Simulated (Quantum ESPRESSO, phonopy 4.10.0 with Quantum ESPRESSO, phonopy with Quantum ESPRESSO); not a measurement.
# C, 2 layers: phonons by finite displacements

How does C, 2 layers vibrate?

Method: DFT PBEsol+D3(BJ), plane waves, GBRV ultrasoft pseudopotentials (first level), in Quantum ESPRESSO 7.5.

### 1. The structure

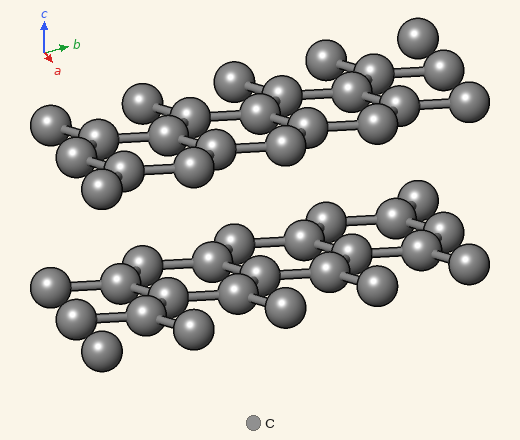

The cell as given, slightly off an axis (carbon grey). 2×4×1 cells are drawn. Bonds to atoms that aren't drawn are left out. Some periodic images of atoms are drawn too.

The cell holds 4 atoms: 4 C. Cell: a = 2.460 Å, b = 2.460 Å, c = 18.350 Å, α = 90.0°, β = 90.0°, γ = 120.0°. Vacuum lies along c.

Structure file:

```xyz
4
Lattice="1.2300 -2.1304 0.0000 1.2300 2.1304 0.0000 0.0000 0.0000 18.3500" Properties=species:S:1:pos:R:3
C     0.0000    0.0000    7.5000
C     1.2300    0.7101    7.5000
C     0.0000    0.0000   10.8500
C     1.2300   -0.7101   10.8500
```

### 2. The level's own cell, Quantum ESPRESSO PBEsol+D3(BJ)

A level has its own equilibrium cell, which is sought here; levels that aren't relaxed below take the first one's cell. Plane waves with GBRV ultrasoft potentials: the basis doesn't move with the atoms and converges with the cutoff.

relax.py reads:

```python
import os
import numpy as np
from ase.io import read, write
from ase.calculators.espresso import Espresso, EspressoProfile
from ase.constraints import FixSymmetry
from ase.optimize import BFGS
from ase.filters import FrechetCellFilter

def calculator(label):
    return Espresso(profile=EspressoProfile(command='mpirun -n 4 pw.x -nk 4', pseudo_dir=os.path.abspath('pseudo')), directory=label,
                    pseudopotentials={'C': 'C.upf'}, kpts=(15, 15, 1),
                    input_data=dict(ecutwfc=61.0, ecutrho=366.0, occupations='smearing', smearing='fd', degauss=0.00735, conv_thr=1e-10,
                                    mixing_beta=0.7, electron_maxstep=200, tprnfor=True, tstress=True, disk_io='none', vdw_corr='dft-d3', dftd3_version=4))

atoms = read('POSCAR')
atoms.set_constraint(FixSymmetry(atoms, symprec=1e-3))
atoms.calc = calculator('relax')
opt = BFGS(FrechetCellFilter(atoms, mask=[1, 1, 0, 0, 0, 1]), trajectory='relax.traj')
if not opt.run(fmax=0.002, steps=80):
    raise RuntimeError('relaxation not converged')
print('cell', atoms.cell.cellpar().round(4), 'volume per atom', round(atoms.get_volume() / len(atoms), 4))
```

POSCAR reads:

```
C 
 1.0000000000000000
     1.2300000000000000   -2.1304224933097191    0.0000000000000000
     1.2300000000000000    2.1304224933097191    0.0000000000000000
     0.0000000000000000    0.0000000000000000   18.3500000000000014
 C  
   4
Direct
 -0.0000000000000000  0.0000000000000000  0.4087193460490463
  0.3333333333333333  0.6666666666666666  0.4087193460490463
 -0.0000000000000000  0.0000000000000000  0.5912806539509536
  0.6666666666666667  0.3333333333333334  0.5912806539509536
```

Run with:

```console
> python relax.py
```

The log of the run:

```text
[clock times left out]
Step          Energy          fmax
BFGS:    0     -624.812491        0.033509
BFGS:    1     -624.812523        0.025049
BFGS:    2     -624.812549        0.005444
BFGS:    3     -624.812548        0.003896
BFGS:    4     -624.812548        0.001840
cell [  2.4588   2.4588  18.35    90.      90.     120.    ] volume per atom 24.0193
```

Wall time 55 s (4 MPI ranks of Arm Neoverse V1, shared host).

Little changed from the start: no atom moved by 0.005 Å and no cell edge by 0.1 %.

Worked out from the results:

```
area per atom : 1.309 Å²
```

The cutoff is raised for this step, since the stress converges more slowly than the forces and a low one would shrink the cell.

### 3. Displaced cells, Quantum ESPRESSO PBEsol+D3(BJ) (own cell)

Moving one atom of a 3×3×1 supercell by 0.02 Å and reading all forces gives a row of force constants; symmetry keeps the number of cells small.

forces.py reads:

```python
import os
import numpy as np
from ase.io import read, write
from ase.calculators.espresso import Espresso, EspressoProfile
from glob import glob

def calculator(label):
    return Espresso(profile=EspressoProfile(command='mpirun -n 4 pw.x -nk 4', pseudo_dir=os.path.abspath('pseudo')), directory=label,
                    pseudopotentials={'C': 'C.upf'}, kpts=(4, 4, 1),
                    input_data=dict(ecutwfc=45.0, ecutrho=270.0, occupations='smearing', smearing='fd', degauss=0.00735, conv_thr=1e-10,
                                    mixing_beta=0.7, electron_maxstep=200, tprnfor=True, tstress=False, disk_io='none', vdw_corr='dft-d3', dftd3_version=4))

forces = []
for name in sorted(glob('POSCAR-*')):
    atoms = read(name, format='vasp')
    atoms.calc = calculator(name.replace('POSCAR', 'disp'))
    forces.append(atoms.get_forces())
    print(name, 'energy', round(atoms.get_potential_energy(), 6), 'eV  largest force', round(float(abs(forces[-1]).max()), 5), 'eV/A', flush=True)
np.save('forces.npy', np.array(forces))
```

POSCAR reads:

```
C 
 1.0000000000000000
     1.2294097893412215   -2.1294002184615457    0.0000000000000000
     1.2294097893412215    2.1294002184615457    0.0000000000000000
     0.0000000000000000    0.0000000000000000   18.3499999999999979
 C  
   4
Direct
 -0.0000000000000000  0.0000000000000000  0.4087444000000000
  0.3333333333333333  0.6666666666666666  0.4087131000000000
 -0.0000000000000000  0.0000000000000000  0.5912556000000000
  0.6666666666666666  0.3333333333333333  0.5912868999999999
```

displace.py reads:

```python
import phonopy
from phonopy.interface.calculator import read_crystal_structure, write_supercells_with_displacements

cell, info = read_crystal_structure('POSCAR', interface_mode='vasp')
ph = phonopy.Phonopy(cell, supercell_matrix=[3, 3, 1], primitive_matrix='P')
ph.generate_displacements(distance=0.02, is_diagonal=False)
write_supercells_with_displacements('vasp', ph.supercell, ph.supercells_with_displacements)
ph.save('phonopy_disp.yaml')
print(len(ph.supercells_with_displacements), 'displaced supercells of', len(ph.supercell), 'atoms')
```

Run with:

```console
> python displace.py
> python forces.py
```

The log of the run:

```text
POSCAR-001 energy -5623.208671 eV  largest force 1.11187 eV/A
POSCAR-002 energy -5623.218552 eV  largest force 0.28187 eV/A
POSCAR-003 energy -5623.218309 eV  largest force 0.29408 eV/A
POSCAR-004 energy -5623.208661 eV  largest force 1.07908 eV/A
POSCAR-005 energy -5623.218435 eV  largest force 0.28786 eV/A
POSCAR-006 energy -5623.218424 eV  largest force 0.28832 eV/A
```

Run time: 18 min. Hardware: 4 MPI ranks.

The largest force components lie between 0.28 and 1.1 eV/Å. The forces are taken at 45 Ry, well under the cutoff of the relaxation, so they carry a larger basis error.

### 4. Force constants by phonopy, Quantum ESPRESSO PBEsol+D3(BJ) (own cell)

Forces over shifts give the constants, symmetry fills in the rest, and the drift of the forces is removed so that the acoustic modes vanish at Γ. Only wavevectors that fit the supercell are exact.

phonons.py reads:

```python
import numpy as np
import phonopy

ph = phonopy.load('phonopy_disp.yaml', produce_fc=False, is_nac=False)
f = np.load('forces.npy')
ph.forces = f - f.mean(axis=1, keepdims=True)
ph.produce_force_constants()
ph.symmetrize_force_constants()
ph.run_mesh([3, 3, 1], is_gamma_center=True)
for q, w, x in zip(ph.mesh.qpoints, ph.mesh.weights, ph.mesh.frequencies):
    print('q', np.round(q, 4), 'weight', w, 'THz', np.round(x, 3))
ph.run_mesh([15, 15, 1], is_gamma_center=True)
ph.run_thermal_properties(temperatures=[100, 300], cutoff_frequency=0.05)
for t, F, S, C in zip(*ph.thermal_properties.thermal_properties):
    print(f'T {t:.0f} K  F {F:.3f} kJ/mol  S {S:.3f} J/K/mol  Cv {C:.3f} J/K/mol')
```

Run with:

```console
> python phonons.py
```

The log of the run:

```text
q [0. 0. 0.] weight 1 THz [-0.     0.     0.     0.738  0.738  2.409 26.207 26.277 46.783 46.783
 46.82  46.82 ]
q [0.3333 0.     0.    ] weight 6 THz [ 8.071  8.346 16.548 16.555 22.938 23.    30.389 30.449 43.632 43.637
 46.545 46.584]
q [0.3333 0.3333 0.    ] weight 2 THz [15.916 15.917 15.918 15.918 29.791 29.791 36.832 36.832 36.875 36.903
 39.445 39.445]
T 100 K  F 66.027 kJ/mol  S 4.270 J/K/mol  Cv 6.950 J/K/mol
T 300 K  F 63.369 kJ/mol  S 23.783 J/K/mol  Cv 34.267 J/K/mol
```

Numbers from this step:

| Item | Value |
| --- | --- |
| share of modes beyond 3i cm⁻¹ on the dense interpolated mesh | 0.0034 |
| lowest frequency on the path | -22.36 cm⁻¹ |
| highest optical zone-centre mode (no LO-TO term) | 1562 cm⁻¹ |
| lowest optical zone-centre mode | 24.61 cm⁻¹ |
| lowest mode on the q mesh (acoustic ones at the zone centre apart) | 24.61 cm⁻¹ |

No LO-TO term; unit eigenvectors of the mass-weighted matrix. Modes at Γ:

| mode | frequency (cm⁻¹) |
| --- | --- |
| 1 | 0.0 |
| 2 | 0.0 |
| 3 | 0.0 |
| 4 | 24.6 |
| 5 | 24.6 |
| 6 | 80.3 |
| 7 | 874.2 |
| 8 | 876.5 |
| 9 | 1560.5 |
| 10 | 1560.5 |
| 11 | 1561.8 |
| 12 | 1561.8 |

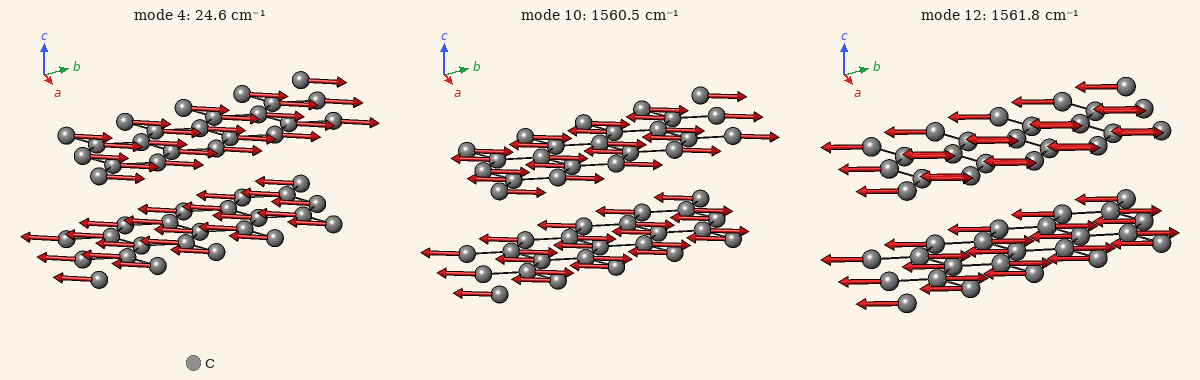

Displacement patterns of modes 4, 10 and 12 at Γ; arrows are exaggerated. Bonds to atoms that aren't drawn are left out. 2×4×1 cells are drawn. Some periodic images of atoms are drawn too.

Frequencies (cm⁻¹) at each irreducible wavevector; negative means imaginary. Frequencies by wavevector:

| q (fractions) | star | mode 1 | mode 2 | mode 3 | mode 4 | mode 10 | mode 11 | mode 12 |
| --- | --- | --- | --- | --- | --- | --- | --- | --- |
| 0 0 0 | 1 | 0 | 0 | 0 | 24.61 | 1561 | 1562 | 1562 |
| 0.3333 0 0 | 6 | 269.2 | 278.4 | 552 | 552.2 | 1456 | 1553 | 1554 |
| 0.3333 0.3333 0 | 2 | 530.9 | 530.9 | 531 | 531 | 1231 | 1316 | 1316 |

Phonopy, no LO-TO term. Phonon branches along the path, in cm⁻¹:

| point | branch 1 | branch 2 | branch 3 | branch 4 | branch 9 | branch 10 | branch 11 | branch 12 |
| --- | --- | --- | --- | --- | --- | --- | --- | --- |
| Γ | 0 | 0 | 0 | 25 | 1560 | 1560 | 1562 | 1562 |
| M | 460 | 463 | 631 | 634 | 1367 | 1368 | 1382 | 1382 |
| K | 531 | 531 | 531 | 531 | 1230 | 1231 | 1316 | 1316 |
| Γ | 0 | 0 | 0 | 25 | 1560 | 1560 | 1562 | 1562 |

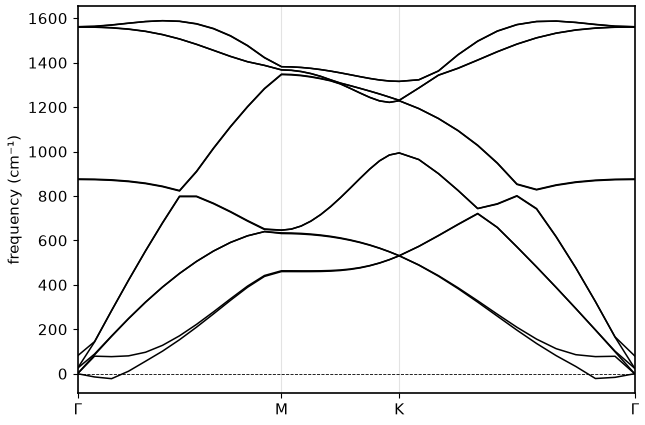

Phonon branches along the path.

The thermal lines of the log leave the imaginary modes out and are not taken as results.

The lowest mode on the 3×3×1 mesh, acoustic ones at Γ apart, lies at 25 cm⁻¹. The 3 lowest optical modes, in which whole layers slide or breathe, lie at 25 and 80 cm⁻¹. Between the solved points the interpolation dips to 22i cm⁻¹, which a larger supercell would have to confirm.

### 5. The level's own cell, Quantum ESPRESSO PBEsol+D2

A level has its own equilibrium cell, which is sought here; levels that aren't relaxed below take the first one's cell. Plane waves with GBRV ultrasoft potentials: the basis doesn't move with the atoms and converges with the cutoff.

The potential files stay those of the level before.

This step: DFT PBEsol+D2, plane waves, GBRV ultrasoft pseudopotentials (Quantum ESPRESSO 7.5).

Changes to relax.py since step 2:

```diff
@@ -12,3 +12,3 @@
                     input_data=dict(ecutwfc=61.0, ecutrho=366.0, occupations='smearing', smearing='fd', degauss=0.00735, conv_thr=1e-10,
-                                    mixing_beta=0.7, electron_maxstep=200, tprnfor=True, tstress=True, disk_io='none', vdw_corr='dft-d3', dftd3_version=4))
+                                    mixing_beta=0.7, electron_maxstep=200, tprnfor=True, tstress=True, disk_io='none', vdw_corr='grimme-d2'))
```

POSCAR is that of step 3.

Run with:

```console
> python relax.py
```

The log of the run:

```text
[banners, grids, parts of the stress and lines that vanish by symmetry left out]
[clock times left out]
Step          Energy          fmax
BFGS:    0     -624.861652        0.052010
BFGS:    1     -624.861821        0.051768
BFGS:    2     -624.865504        0.181106
BFGS:    3     -624.866894        0.220514
[...]
BFGS:    7     -624.880101        0.003401
BFGS:    8     -624.880114        0.000806
cell [  2.4571   2.4571  18.35    90.      90.     120.    ] volume per atom 23.9852
```

Wall time 90 s (4 MPI ranks); 5.9 min of CPU time.

The steps of the relaxation:

| step | energy less that of the first step (eV) | largest force (eV/Å) | volume (Å³) |
| --- | --- | --- | --- |
| 1 | 0.0000 | 0.0520 | 96.08 |
| 2 | -0.0002 | 0.0518 | 96.06 |
| 3 | -0.0039 | 0.0513 | 95.49 |
| 4 | -0.0052 | 0.0488 | 95.37 |
| 5 | -0.0116 | 0.0164 | 95.05 |
| 6 | -0.0151 | 0.0081 | 95.30 |
| 7 | -0.0184 | 0.0068 | 96.01 |
| 8 | -0.0184 | 0.0034 | 95.94 |
| 9 | -0.0185 | 0.0008 | 95.94 |

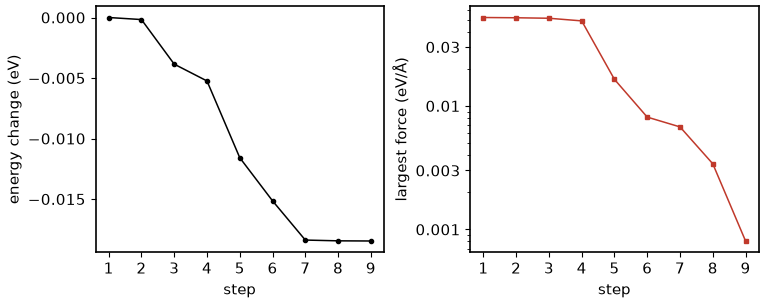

Energy and largest force along the relaxation.

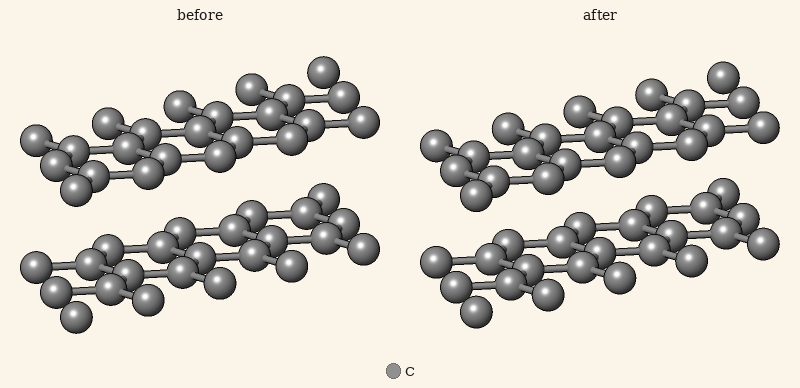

The structure before and after the relaxation, drawn at the same scale. Bonds to atoms that aren't drawn are left out.

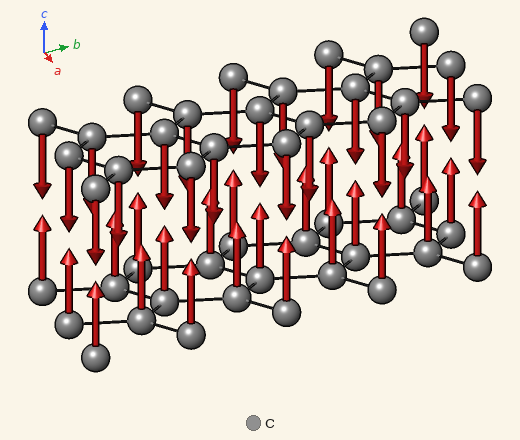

Displacements in the relaxation, exaggerated, measured against the changing cell; the longest in the cell stands for 0.14 Å. Bonds to atoms that aren't drawn are left out. 2×4×1 cells are drawn. Some periodic images of atoms are drawn too.

| cell as run | before | after | change |
| --- | --- | --- | --- |
| a (Å) | 2.459 | 2.457 | -0.1 % |
| b (Å) | 2.459 | 2.457 | -0.1 % |

The atoms that moved most (Å, along periodic axes as changes of fractional coordinates times the final cell, across vacuum about the mean position):

| atom | dx | dy | dz | length |
| --- | --- | --- | --- | --- |
| C3 | 0.000 | 0.000 | -0.138 | 0.138 |
| C1 | 0.000 | 0.000 | 0.138 | 0.138 |
| C2 | 0.000 | 0.000 | 0.138 | 0.138 |
| C4 | 0.000 | 0.000 | -0.138 | 0.138 |

The relaxed structure:

```
CELL_PARAMETERS angstrom
1.22854 -2.12789 0.00000
1.22854 2.12789 0.00000
0.00000 0.00000 18.35000
ATOMIC_POSITIONS crystal
C 0.00000 0.00000 0.41627
C 0.33333 0.66667 0.41622
C 0.00000 0.00000 0.58373
C 0.66667 0.33333 0.58378
```

Worked out from the results:

| Property | Result |
| --- | --- |
| area per atom | 1.307 Å² |

The cutoff is raised for this step, since the stress converges more slowly than the forces and a low one would shrink the cell.

### 6. Displaced cells, Quantum ESPRESSO PBEsol+D2 (own cell)

Changes to forces.py since step 3:

```diff
@@ -10,3 +10,3 @@
                     input_data=dict(ecutwfc=45.0, ecutrho=270.0, occupations='smearing', smearing='fd', degauss=0.00735, conv_thr=1e-10,
-                                    mixing_beta=0.7, electron_maxstep=200, tprnfor=True, tstress=False, disk_io='none', vdw_corr='dft-d3', dftd3_version=4))
+                                    mixing_beta=0.7, electron_maxstep=200, tprnfor=True, tstress=False, disk_io='none', vdw_corr='grimme-d2'))
```

POSCAR reads:

```
C 
 1.0000000000000000
     1.2285378821529565   -2.1278900309119870    0.0000000000000000
     1.2285378821529565    2.1278900309119870    0.0000000000000000
     0.0000000000000000    0.0000000000000000   18.3499999999999979
 C  
   4
Direct
 -0.0000000000000000  0.0000000000000000  0.4162651000000000
  0.3333333333333333  0.6666666666666666  0.4162166000000000
 -0.0000000000000000  0.0000000000000000  0.5837348999999999
  0.6666666666666666  0.3333333333333333  0.5837834000000000
```

displace.py is that of step 3.

Run with:

```console
> python displace.py
> python forces.py
```

The log of the run:

```text
POSCAR-001 energy -5623.826587 eV  largest force 1.11382 eV/A
POSCAR-002 energy -5623.836437 eV  largest force 0.28556 eV/A
POSCAR-003 energy -5623.836253 eV  largest force 0.29462 eV/A
POSCAR-004 energy -5623.826565 eV  largest force 1.08157 eV/A
POSCAR-005 energy -5623.836347 eV  largest force 0.28952 eV/A
POSCAR-006 energy -5623.836368 eV  largest force 0.28816 eV/A
```

The job ended after 19 min (4 MPI ranks; 75 min of CPU time).

The largest force components lie between 0.29 and 1.1 eV/Å. The forces are taken at 45 Ry, well under the cutoff of the relaxation, so they carry a larger basis error.

### 7. From forces to phonons, Quantum ESPRESSO PBEsol+D2 (own cell)

phonons.py is that of step 4.

Run with:

```console
> python phonons.py
```

The log of the run:

```text
q [0. 0. 0.] weight 1 THz [-0.    -0.     0.     1.206  1.206  3.979 26.087 26.216 47.396 47.396
 47.495 47.495]
q [0.3333 0.     0.    ] weight 6 THz [ 8.094  8.881 16.454 16.467 22.876 22.978 30.218 30.281 43.686 43.714
 46.471 46.548]
q [0.3333 0.3333 0.    ] weight 2 THz [15.896 15.965 15.965 16.112 29.564 29.564 36.761 36.761 36.788 36.831
 40.059 40.059]
T 100 K  F 66.185 kJ/mol  S 3.561 J/K/mol  Cv 6.537 J/K/mol
T 300 K  F 63.703 kJ/mol  S 22.844 J/K/mol  Cv 34.232 J/K/mol
```

Worked out from the results:

| Item | Value |
| --- | --- |
| lowest frequency on the path | -20.83 cm⁻¹ |
| highest optical zone-centre mode (no LO-TO term) | 1584 cm⁻¹ |
| lowest optical zone-centre mode | 40.24 cm⁻¹ |
| lowest mode on the q mesh (acoustic ones at the zone centre apart) | 40.24 cm⁻¹ |

No LO-TO term; unit eigenvectors of the mass-weighted matrix. Modes at Γ:

| mode | frequency (cm⁻¹) |
| --- | --- |
| 1 | 0.0 |
| 2 | 0.0 |
| 3 | 0.0 |
| 4 | 40.2 |
| 5 | 40.2 |
| 6 | 132.7 |
| 7 | 870.2 |
| 8 | 874.5 |
| 9 | 1581.0 |
| 10 | 1581.0 |
| 11 | 1584.2 |
| 12 | 1584.2 |

[end of part 1 of 2]

[Host names and launcher messages were left out of these logs when they were recorded.]

[Logs are printed without paths, hosts, clocks, repeated set-up lines and the standing remarks that a program may print on its own settings, such as how far it seeks lower states.]

[Hosts, paths, dates, database ids (printed as entryN), source tags and the programs' standing remarks are cut or masked in the printed files.]
